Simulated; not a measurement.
# Li on Ti(0001): change of the work function, part 2 of 4

How does Li on the fcc site change the work function of Ti(0001) as the layer fills?

Plane-wave DFT, PBE, built-in PAW.

So far: Starting point; The clean slab.

**2. The clean slab (continued)**

Running mean over 2.342 Å of the planar mean; the ramp of the sawtooth is left out. Table of electron's electrostatic potential energy less the Fermi level by z:

| z (Å) | electron's electrostatic potential energy less the Fermi level (eV) |
| --- | --- |
| 4 | 4.42 |
| 5 | 4.40 |
| 6 | 4.24 |
| 7 | 2.89 |
| 8 | -3.13 |
| 9 | -6.74 |
| 10 | -6.59 |
| 11 | -6.58 |
| 12 | -6.38 |
| 13 | -6.32 |
| 14 | -6.94 |
| 15 | -7.68 |
| 16 | -6.81 |
| 17 | -2.61 |
| 18 | 3.07 |
| 19 | 4.22 |
| 20 | 4.36 |
| 21 | 4.37 |

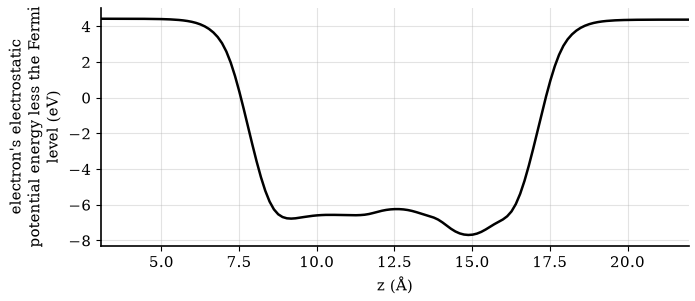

Electron's electrostatic potential energy less the Fermi level against z.

The relaxation took 3 steps and lowered the energy by 0.056 eV; the largest force on the free atoms ends at 0.012 eV/Å.

The work function of the upper face is 4.37 eV.

**3. Adsorbate added, k-mesh 4×4×1, coverage 0.111 ML**

System of this step: Li/Ti(0001). The cell holds 37 atoms: 36 Ti and 1 Li. Cell: a = 8.850 Å, b = 8.850 Å, c = 27.350 Å, α = 90.0°, β = 90.0°, γ = 60.0°. Vacuum lies along c.

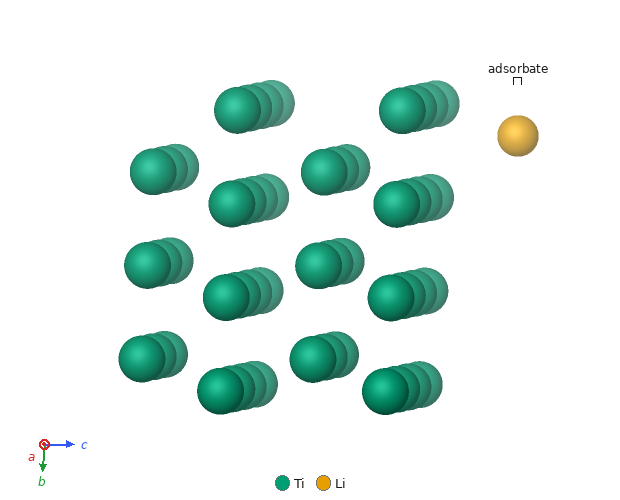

The cell of this step (titanium teal, lithium orange). Some periodic images of atoms are drawn too.

The clean slab as it ended is repeated in the plane and the adsorbate is set on one face; the cell's size fixes the coverage, and the k-mesh shrinks with it to keep the sampling density about even. Adsorbate and upper layers relax, since the dipole depends on the height.

Input file input.yaml:

```yaml
crystal:
  lattice:
    - [8.8500000001, 0.0, 0.0]
    - [4.425, 7.6643248235, 0.0]
    - [0.0, 0.0, 27.3500017231]
  atoms:
    - { symbol: Ti, position: [0.2222222222, 0.2222222222, 0.3290676209] }
    - { symbol: Ti, position: [0.0, 0.0, 0.4147092974] }
    - { symbol: Ti, position: [0.2222222222, 0.2222222222, 0.502837402] }
    - { symbol: Ti, position: [0.0, 0.0, 0.5821308108] }
    - { symbol: Ti, position: [0.2222222222, 0.5555555556, 0.3290676209] }
    - { symbol: Ti, position: [0.0, 0.3333333333, 0.4147092974] }
    - { symbol: Ti, position: [0.2222222222, 0.5555555556, 0.502837402] }
    - { symbol: Ti, position: [0.0, 0.3333333333, 0.5821308108] }
    - { symbol: Ti, position: [0.2222222222, 0.8888888889, 0.3290676209] }
    - { symbol: Ti, position: [0.0, 0.6666666667, 0.4147092974] }
    - { symbol: Ti, position: [0.2222222222, 0.8888888889, 0.502837402] }
    - { symbol: Ti, position: [0.0, 0.6666666667, 0.5821308108] }
    - { symbol: Ti, position: [0.5555555556, 0.2222222222, 0.3290676209] }
    - { symbol: Ti, position: [0.3333333333, 0.0, 0.4147092974] }
    - { symbol: Ti, position: [0.5555555556, 0.2222222222, 0.502837402] }
    - { symbol: Ti, position: [0.3333333333, 0.0, 0.5821308108] }
    - { symbol: Ti, position: [0.5555555556, 0.5555555556, 0.3290676209] }
    - { symbol: Ti, position: [0.3333333333, 0.3333333333, 0.4147092974] }
    - { symbol: Ti, position: [0.5555555556, 0.5555555556, 0.502837402] }
    - { symbol: Ti, position: [0.3333333333, 0.3333333333, 0.5821308108] }
    - { symbol: Ti, position: [0.5555555556, 0.8888888889, 0.3290676209] }
    - { symbol: Ti, position: [0.3333333333, 0.6666666667, 0.4147092974] }
    - { symbol: Ti, position: [0.5555555556, 0.8888888889, 0.502837402] }
    - { symbol: Ti, position: [0.3333333333, 0.6666666667, 0.5821308108] }
    - { symbol: Ti, position: [0.8888888889, 0.2222222222, 0.3290676209] }
    - { symbol: Ti, position: [0.6666666667, 0.0, 0.4147092974] }
    - { symbol: Ti, position: [0.8888888889, 0.2222222222, 0.502837402] }
    - { symbol: Ti, position: [0.6666666667, 0.0, 0.5821308108] }
    - { symbol: Ti, position: [0.8888888889, 0.5555555556, 0.3290676209] }
    - { symbol: Ti, position: [0.6666666667, 0.3333333333, 0.4147092974] }
    - { symbol: Ti, position: [0.8888888889, 0.5555555556, 0.502837402] }
    - { symbol: Ti, position: [0.6666666667, 0.3333333333, 0.5821308108] }
    - { symbol: Ti, position: [0.8888888889, 0.8888888889, 0.3290676209] }
    - { symbol: Ti, position: [0.6666666667, 0.6666666667, 0.4147092974] }
    - { symbol: Ti, position: [0.8888888889, 0.8888888889, 0.502837402] }
    - { symbol: Ti, position: [0.6666666667, 0.6666666667, 0.5821308108] }
    - { symbol: Li, position: [0.1111111111, 0.1111111111, 0.6709323791] }
kpoints:
  mp_grid: { grid: [4, 4, 1] }
hamiltonian:
  xc: pbe
scf:
  occupations: { method: fermi_dirac, width: 0.1 }
  convergence: { dr2_threshold: 1.0e-08 }
efield:
  axis: 3
  dipole_correction: true
  ramp_position: 0.97
  ramp_width: 0.06
relax:
  f_tol: 0.02
  max_steps: 60
  constraints:
    - { sites: [0, 1, 4, 5, 8, 9, 12, 13, 16, 17, 20, 21, 24, 25, 28, 29, 32, 33] }
output:
  write_potential: true
  write_density: true
  volumetric_format: npy
```

Run with:

```
$ dft run input.yaml --threads 4 --pin off --max-ram 16384MiB --backend cpu --events-out ev --progress --plain --runs-dir out
```

Numbers of over 12 decimals in the logs are rounded to 6 here.

What it wrote:

```text
[...]
Crystal: 37 atoms, lattice volume = 1855.131 Å³
Basis set: ecut = 420 eV, 36205 PW (Γ), exchange–correlation on 120×120×384 points (8 copies of the dense FFT grid, shifted against one another)
Bands: 261, of which v1, the nominal top of the filled ones, is band 218 counted from 1 (217 counted from 0)
Symmetry: 6 space group operations
[...]
k-points: 4 of 16 (time reversal used)
[...]
SCF iter   1: F=—  HF=-90177.222639 eV  |F-HF|=—  |Δ(HF+E_count)|=         —  Δρ=6.56e-3  dr2=1.13e1  ethr=1.77e-3  p=0.355 e·Å  D=3.46e-2 V/Å  ΔV_dip=-0.95 eV  dr2_dipole=4.42e0  V_vac-E_F(+/−)=3.16/4.11 eV  ⟨swp⟩=10.8  Hψ=5336  notcnv=0
[...]
SCF iter  10: F=-90177.116750 eV  HF=-90177.116750 eV  |F-HF|=1.88e-8  |Δ(HF+E_count)|=   1.48e-7  Δρ=5.53e-7  dr2=7.14e-9  ethr=2.30e-12  p=0.374 e·Å  D=3.65e-2 V/Å  ΔV_dip=-1.00 eV  dr2_dipole=9.07e-11  V_vac-E_F(+/−)=3.42/4.42 eV  ⟨swp⟩=33.5  Hψ=12578  notcnv=0
SCF 1 converged in 10 iterations: F = -90177.116750 eV  dr2 = 7.14e-9
[...]
relax step   1: F+E_penalty+E_count = -90177.11674970 eV  Δ(F+E_penalty+E_count) = +0.000e0 eV  max|allowed force component| = 1.782e-1 eV/Å  Δτ_max = 0.0000 Å  (10 SCF iters, accepted)
[...]
SCF iter   1: F=—  HF=-90177.210335 eV  |F-HF|=—  |Δ(HF+E_count)|=         —  Δρ=3.96e-3  dr2=2.55e0  ethr=8.45e-4  p=0.374 e·Å  D=3.65e-2 V/Å  ΔV_dip=-1.00 eV  dr2_dipole=5.30e-1  V_vac-E_F(+/−)=3.42/4.42 eV  ⟨swp⟩=1.5  Hψ=3050  notcnv=0
[...]
eigensolver tolerance schedule: the retry pair's looser diagonalisation over-reported the residual by 0.44 of it (diagonalisation noise at 0.20 of the residual, at the tolerance the schedule requests for it); recorded, not acted on — ethr = c·dr2/N_el stays at c = 1.0e-1
[...]
SCF iter   2: F=—  HF=-90177.149664 eV  |F-HF|=—  |Δ(HF+E_count)|=   6.07e-2  Δρ=1.26e-3  dr2=4.68e-2  ethr=5.87e-4  p=0.398 e·Å  D=3.88e-2 V/Å  ΔV_dip=-1.06 eV  dr2_dipole=3.80e-4  V_vac-E_F(+/−)=3.36/4.42 eV  ⟨swp⟩=1.5  Hψ=1047  notcnv=0
[...]
SCF iter  10: F=-90177.149292 eV  HF=-90177.149292 eV  |F-HF|=3.16e-9  |Δ(HF+E_count)|=   9.84e-8  Δρ=2.68e-7  dr2=5.82e-9  ethr=2.30e-12  p=0.404 e·Å  D=3.94e-2 V/Å  ΔV_dip=-1.08 eV  dr2_dipole=5.90e-10  V_vac-E_F(+/−)=3.34/4.42 eV  ⟨swp⟩=26.0  Hψ=11939  notcnv=0
SCF 2 converged in 10 iterations: F = -90177.149292 eV  dr2 = 5.82e-9
relax step   2: F+E_penalty+E_count = -90177.14929191 eV  Δ(F+E_penalty+E_count) = -3.254e-2 eV  max|allowed force component| = 1.290e-1 eV/Å  Δτ_max = 0.0833 Å  (10 SCF iters, accepted)
SCF iter   1: F=—  HF=-90177.168902 eV  |F-HF|=—  |Δ(HF+E_count)|=         —  Δρ=1.57e-3  dr2=4.57e-1  ethr=5.08e-4  p=0.404 e·Å  D=3.94e-2 V/Å  ΔV_dip=-1.08 eV  dr2_dipole=8.59e-2  V_vac-E_F(+/−)=3.34/4.42 eV  ⟨swp⟩=2.0  Hψ=1555  notcnv=0
[...]
SCF iter   9: F=-90177.160643 eV  HF=-90177.160643 eV  |F-HF|=1.13e-8  |Δ(HF+E_count)|=   3.83e-8  Δρ=2.01e-7  dr2=1.12e-9  ethr=2.30e-12  p=0.389 e·Å  D=3.80e-2 V/Å  ΔV_dip=-1.04 eV  dr2_dipole=1.24e-11  V_vac-E_F(+/−)=3.38/4.42 eV  ⟨swp⟩=17.0  Hψ=10586  notcnv=0
SCF 3 converged in 9 iterations: F = -90177.160643 eV  dr2 = 1.12e-9
relax step   3: F+E_penalty+E_count = -90177.16064310 eV  Δ(F+E_penalty+E_count) = -1.135e-2 eV  max|allowed force component| = 1.870e-2 eV/Å  Δτ_max = 0.0285 Å  (9 SCF iters, accepted)
NSCF: frozen V_eff on 4 k-points
[...]
SCF converged after 9 iterations
Free energy (F): -90177.160643 eV
[...]
Internal energy: -90174.924272 eV  (E = F + TS)
E sigma→0 (E₀):  -90176.042458 eV
Entropy (-TS):   -2.236371 eV (-60.442 meV/atom)
Fermi energy:    2.081733 eV
Dipole field:    D = 0.037993 V/Å  (p = 0.389505 e·Å, saw-weighted, corrected)
Work function:   Φ+ = 3.3806 eV   Φ− = 4.4197 eV
[...]
--- Forces (eV/Å), atoms counted from 1 ---
  atom   1  Ti    -0.01008645    -0.00582341     0.58077303
  atom   2  Ti    -0.00539100    -0.00311249    -0.63019661
  atom   3  Ti    -0.01115294    -0.00643915     0.00237864
  atom   4  Ti    -0.00774407    -0.00447104    -0.00237436
  atom   5  Ti    -0.00648582     0.00374459     0.60943631
  atom   6  Ti    -0.00000000     0.00622499    -0.63019661
  atom   7  Ti     0.00488561    -0.00282071     0.00564876
  atom   8  Ti    -0.00000000     0.00894208    -0.00237436
  atom   9  Ti    -0.00000000     0.01164683     0.58077303
  atom  10  Ti     0.03720949    -0.02148291    -0.56103488
  atom  11  Ti    -0.00000000     0.01287831     0.00237864
  atom  12  Ti    -0.01088533     0.00628465     0.00515843
  atom  13  Ti     0.00000000    -0.00748918     0.60943631
  atom  14  Ti     0.00539100    -0.00311249    -0.63019661
  atom  15  Ti    -0.00000000     0.00564142     0.00564876
  atom  16  Ti     0.00774407    -0.00447104    -0.00237436
  atom  17  Ti     0.00648582     0.00374459     0.60943631
  atom  18  Ti     0.03516147     0.02030048    -0.59663330
  atom  19  Ti    -0.00488561    -0.00282071     0.00564876
  atom  20  Ti    -0.00626526    -0.00361725    -0.00288105
  atom  21  Ti    -0.00577562     0.00333456     0.59727031
  atom  22  Ti     0.00000000    -0.04060097    -0.59663330
  atom  23  Ti    -0.00061711     0.00035629    -0.00130211
  atom  24  Ti    -0.00000000     0.00723450    -0.00288105
  atom  25  Ti     0.01008645    -0.00582341     0.58077303
  atom  26  Ti    -0.00000000     0.04296582    -0.56103488
  atom  27  Ti     0.01115294    -0.00643915     0.00237864
  atom  28  Ti     0.00000000    -0.01256929     0.00515843
  atom  29  Ti     0.00000000    -0.00666911     0.59727031
  atom  30  Ti    -0.03516147     0.02030048    -0.59663330
  atom  31  Ti     0.00000000    -0.00071257    -0.00130211
  atom  32  Ti     0.00626526    -0.00361725    -0.00288105
  atom  33  Ti     0.00577562     0.00333456     0.59727031
  atom  34  Ti    -0.03720949    -0.02148291    -0.56103488
  atom  35  Ti     0.00061711     0.00035629    -0.00130211
  atom  36  Ti     0.01088533     0.00628465     0.00515843
  atom  37  Li     0.00000000     0.00000000    -0.01870317
  max |Σ_I F_I| component: 2.63e-5 eV/Å
--- Band table (eV) ---
  k-point 0: bands = [... 214 lower, 2.0586, 2.0671, 2.0671, 2.1322, 2.1521, 2.1521, 2.1701, 2.1713, ... 39 higher]
  k-point 1: bands = [... 214 lower, 2.0217, 2.0276, 2.0586, 2.0744, 2.0912, 2.1520, 2.1670, 2.1845, ... 39 higher]
  k-point 2: bands = [... 214 lower, 1.9914, 2.0054, 2.0969, 2.1017, 2.1036, 2.1076, 2.1811, 2.2066, ... 39 higher]
  k-point 3: bands = [... 214 lower, 1.9850, 2.0173, 2.0833, 2.0864, 2.1024, 2.1486, 2.1595, 2.1685, ... 39 higher]
--- Relaxed structure (3 steps of the walk, 3 accepted, 0 SCFs on fresh bases) ---
  F+E_penalty+E_count = -90177.16064310 eV   max|allowed force component| = 1.870e-2 eV/Å
  atoms:
    - { symbol: Ti, position: [0.222222, 0.222222, 0.3290676209] }
    - { symbol: Ti, position: [1.1111101403313757e-11, 1.1111101403313758e-11, 0.4147092974] }
    - { symbol: Ti, position: [0.223478, 0.223478, 0.501239] }
    - { symbol: Ti, position: [0.00171569, 0.00171569, 0.580332] }
    - { symbol: Ti, position: [0.222222, 0.555556, 0.3290676209] }
    - { symbol: Ti, position: [1.1111112030448567e-11, 0.333333, 0.4147092974] }
    - { symbol: Ti, position: [0.221995, 0.555669, 0.503718] }
    - { symbol: Ti, position: [0.00171569, 0.329902, 0.580332] }
    - { symbol: Ti, position: [0.222222, 0.888889, 0.3290676209] }
    - { symbol: Ti, position: [-2.2222279572048365e-11, 0.666667, 0.4147092974] }
    - { symbol: Ti, position: [0.223478, 0.886377, 0.501239] }
    - { symbol: Ti, position: [-0.00116181, 0.667248, 0.583162] }
    - { symbol: Ti, position: [0.555556, 0.222222, 0.3290676209] }
    - { symbol: Ti, position: [0.333333, 1.1111101403313755e-11, 0.4147092974] }
    - { symbol: Ti, position: [0.555669, 0.221995, 0.503718] }
    - { symbol: Ti, position: [0.329902, 0.00171569, 0.580332] }
    - { symbol: Ti, position: [0.555556, 0.555556, 0.3290676209] }
    - { symbol: Ti, position: [0.333333, 0.333333, 0.4147092974] }
    - { symbol: Ti, position: [0.555669, 0.555669, 0.503718] }
    - { symbol: Ti, position: [0.331158, 0.331158, 0.583199] }
    - { symbol: Ti, position: [0.555556, 0.888889, 0.3290676209] }
    - { symbol: Ti, position: [0.333333, 0.666667, 0.4147092974] }
    - { symbol: Ti, position: [0.558301, 0.887516, 0.502312] }
    - { symbol: Ti, position: [0.331158, 0.671018, 0.583199] }
    - { symbol: Ti, position: [0.888889, 0.222222, 0.3290676209] }
    - { symbol: Ti, position: [0.666667, -2.222223468803194e-11, 0.4147092974] }
    - { symbol: Ti, position: [0.886377, 0.223478, 0.501239] }
    - { symbol: Ti, position: [0.667248, -0.00116181, 0.583162] }
    - { symbol: Ti, position: [0.888889, 0.555556, 0.3290676209] }
    - { symbol: Ti, position: [0.666667, 0.333333, 0.4147092974] }
    - { symbol: Ti, position: [0.887516, 0.558301, 0.502312] }
    - { symbol: Ti, position: [0.671018, 0.331158, 0.583199] }
    - { symbol: Ti, position: [0.888889, 0.888889, 0.3290676209] }
    - { symbol: Ti, position: [0.666667, 0.666667, 0.4147092974] }
    - { symbol: Ti, position: [0.887516, 0.887516, 0.502312] }
    - { symbol: Ti, position: [0.667248, 0.667248, 0.583162] }
    - { symbol: Li, position: [0.111111, 0.111111, 0.671913] }
```

Elapsed: 7.4 min, on 4 threads of Arm Neoverse V1, shared host; peak memory 7.9 GiB.

Relaxation path:

| step | energy less that of the first step (eV) | largest force component (eV/Å) |
| --- | --- | --- |
| 1 | 0.0000 | 0.1782 |
| 2 | -0.0325 | 0.1290 |
| 3 | -0.0439 | 0.0187 |

The run keeps the 6 symmetry operations that it works with, so distortions that break them were not tested.

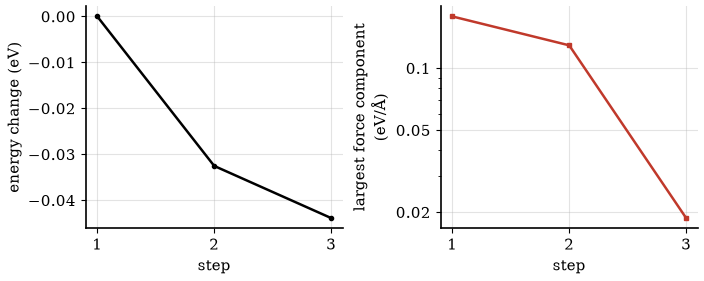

Energy and largest force along the relaxation.

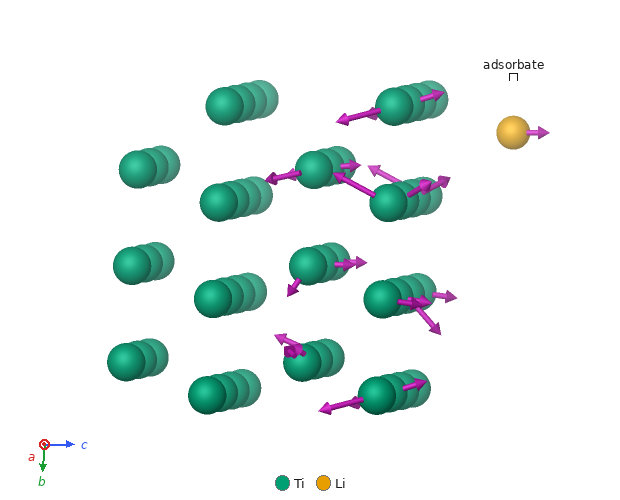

Displacements in the relaxation, exaggerated; the longest in the cell stands for 0.06 Å. Some periodic images of atoms are drawn too.

The atoms that moved most (Å):

| atom | dx | dy | dz | length |
| --- | --- | --- | --- | --- |
| Ti8 | 0.000 | -0.026 | -0.049 | 0.056 |
| Ti16 | -0.023 | 0.013 | -0.049 | 0.056 |
| Ti4 | 0.023 | 0.013 | -0.049 | 0.056 |
| Ti11 | 0.000 | -0.019 | -0.044 | 0.048 |
| Ti27 | -0.017 | 0.010 | -0.044 | 0.048 |
| Ti3 | 0.017 | 0.010 | -0.044 | 0.048 |
| Ti20 | -0.029 | -0.017 | 0.029 | 0.044 |
| Ti32 | 0.029 | -0.017 | 0.029 | 0.044 |

The relaxed structure:

```
Ti Li
1.0
     8.85000    0.00000    0.00000
     4.42500    7.66432    0.00000
     0.00000    0.00000   27.35000
Ti Li
36 1
Direct
  0.22222 0.22222 0.32907
  0.00000 0.00000 0.41471
  0.22348 0.22348 0.50124
  0.00172 0.00172 0.58033
  0.22222 0.55556 0.32907
  0.00000 0.33333 0.41471
  0.22199 0.55567 0.50372
  0.00172 0.32990 0.58033
  0.22222 0.88889 0.32907
  0.00000 0.66667 0.41471
  0.22348 0.88638 0.50124
  0.99884 0.66725 0.58316
  0.55556 0.22222 0.32907
  0.33333 0.00000 0.41471
  0.55567 0.22199 0.50372
  0.32990 0.00172 0.58033
  0.55556 0.55556 0.32907
  0.33333 0.33333 0.41471
  0.55567 0.55567 0.50372
  0.33116 0.33116 0.58320
  0.55556 0.88889 0.32907
  0.33333 0.66667 0.41471
  0.55830 0.88752 0.50231
  0.33116 0.67102 0.58320
  0.88889 0.22222 0.32907
  0.66667 0.00000 0.41471
  0.88638 0.22348 0.50124
  0.66725 0.99884 0.58316
  0.88889 0.55556 0.32907
  0.66667 0.33333 0.41471
  0.88752 0.55830 0.50231
  0.67102 0.33116 0.58320
  0.88889 0.88889 0.32907
  0.66667 0.66667 0.41471
  0.88752 0.88752 0.50231
  0.66725 0.66725 0.58316
  0.11111 0.11111 0.67191
```

Numbers from this step:

```
energy at zero smearing        : -90176.0425 eV
work function, upper face      : 3.381 eV
work function, lower face      : 4.420 eV
dipole along the normal        : 0.3895 e·Å
step between the vacuum levels : -1.039 eV
```

Running mean over 2.342 Å of the planar mean; the ramp of the sawtooth is left out. Electron's electrostatic potential energy less the Fermi level against z:

| z (Å) | electron's electrostatic potential energy less the Fermi level (eV) |
| --- | --- |
| 4 | 4.42 |
| 5 | 4.40 |
| 6 | 4.24 |
| 7 | 2.90 |
| 8 | -3.13 |
| 9 | -6.74 |
| 10 | -6.59 |
| 11 | -6.58 |
| 12 | -6.42 |
| 13 | -6.38 |
| 14 | -6.92 |
| 15 | -7.58 |
| 16 | -6.75 |
| 17 | -2.73 |
| 18 | 2.40 |
| 19 | 3.13 |
| 20 | 3.32 |
| 21 | 3.37 |
| 22 | 3.38 |
| 23 | 3.38 |
| 24 | 3.38 |

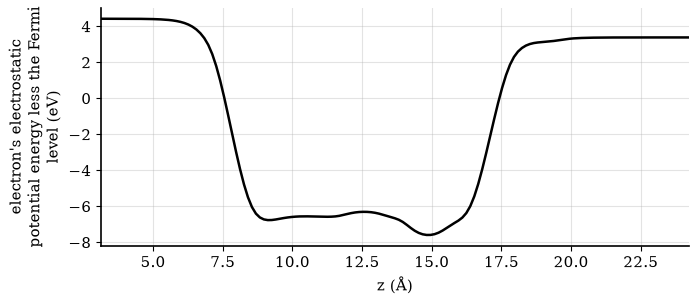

Electron's electrostatic potential energy less the Fermi level, plotted against z.

The relaxation took 3 steps and lowered the energy by 0.044 eV; the largest force on the free atoms ends at 0.019 eV/Å.

The covered face has 3.38 eV, -0.99 eV against the clean one; the bare back face has moved by -0.00 eV, a measure of how thin the slab is.

(Continued in part 3 of 4.)

[Logs are printed without paths, hosts, clocks, repeated set-up lines and the standing remarks that a program may print on its own settings, such as how far it seeks lower states.]

[Hosts, paths, dates, database ids (printed as entryN), source tags and the programs' standing remarks are cut or masked in the printed files.]

[Maps of the electrostatic potential energy from the program leave out the sawtooth potential of an applied field or a dipole correction, so their vacuum need not be flat; planar profiles and work functions include it.]
